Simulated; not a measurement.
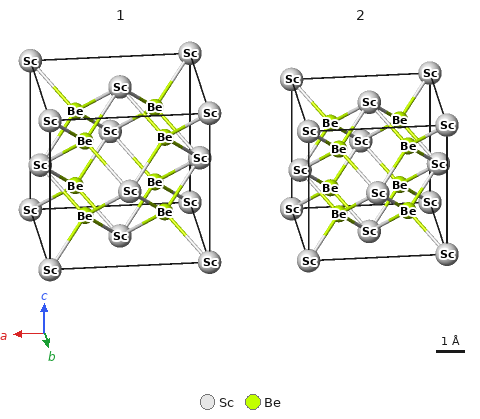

Two geometries of a crystal of ScBe$_{2}$ (built on the fluorite_225 type) (coarse preliminary run), drawn at one scale. One is the start of a relaxation, the other its converged end. A ball-and-stick model of the conventional cell (4 times the calculation's cell), seen from a free direction. Lengths and directions refer to the drawn axes.

Level of theory: DFT r2SCAN, scalar-relativistic, plane waves, PAW. Set-up: plane-wave cutoff 500 eV; k-point mesh 6 × 6 × 6; occupations gaussian; smearing width 0.1 eV; no spin polarisation; cell and atoms relaxed; force threshold 0.04 eV/Å; at most 70 steps.

**Which geometry has the lower energy?**

Structure 1 is the relaxed one. Case: fluorite type (Fm-3m, No. 225). The energy falls by 643 meV per atom in 4 accepted moves (5 points after the start). All forces vanish by symmetry, so only the cell relaxes. Pressure: 46.66 GPa at the start and 0.01 GPa at the end. The SCF was repeated once at an unchanged geometry on a basis and grid sized afresh for the cell, which shifted the energy by 2.5 meV per atom at most. No atom moves by more than 0.005 Å relative to the cell. The volume changes by +53.2 %, with a = b = c 5.130 → 5.914 Å (+15.3 %). Some distances before and after: Be–Sc 2.221 → 2.561 Å. The space group stays Fm-3m (No. 225).

Timing: the r2SCAN cell relaxation behind this (3 atoms in its input) took 6.7 s on one thread of Intel Xeon 6975P-C (Granite Rapids), with a peak memory of 0.49 GiB. Launch command: `dft run input.yaml --threads 1 --pin off --max-ram 2560MiB --backend cpu --events-out ev --progress --plain --runs-dir out`. The host was shared with other jobs. The program was a development build.
